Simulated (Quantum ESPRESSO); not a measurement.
# Infrared lines of LuBi

LuBi, cubic, space group F4̄3m (No. 216), with a = 6.873 Å. Zone-centre modes computed with PBEsol in Quantum ESPRESSO, at the computed lattice constants. Each line is drawn with a width of 4 cm⁻¹, chosen for the plot; the lines are those of transverse modes, and the longitudinal ones of polar modes lie higher.

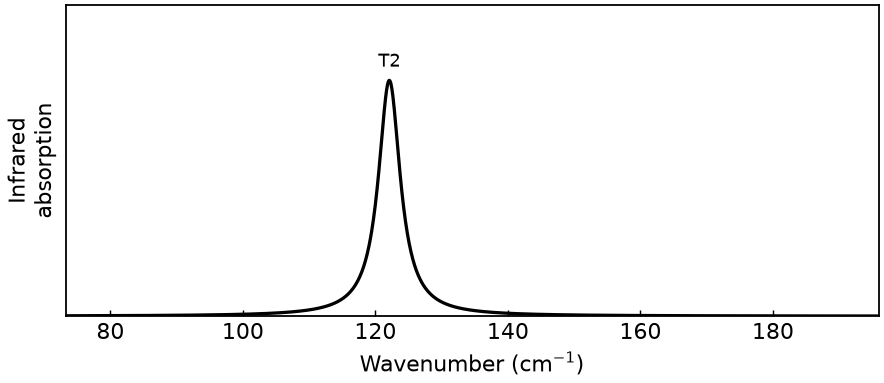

With two atoms in the primitive cell there are 3 optical modes. The two transverse ones lie at 122.1 cm⁻¹; the longitudinal one is lifted by its electric field.

The structure was drawn up for calculations; no measured crystal of this kind stands behind it.

Wall times in the study that this comes from, which may hold more runs than are used here (PBEsol, LuBi, 2 atoms, k-mesh 8×8×8, cutoff 100 Ry), on shared hosts:

| program | run | hardware | wall time |
| --- | --- | --- | --- |
| Quantum ESPRESSO's pw.x | SCF | 4 MPI ranks of Arm Neoverse V1 | 35 s |
| Quantum ESPRESSO's ph.x | phonons by linear response | 4 MPI ranks of Arm Neoverse V1 | 24 min |
| Quantum ESPRESSO's dynmat.x | zone-centre modes, IR and Raman | 1 thread of Arm Neoverse V1 | 0.46 s |

Each time is that of one step. Some steps read the files of earlier runs, which need not all be listed here.

[This study's Quantum ESPRESSO runs used version 7.5.]
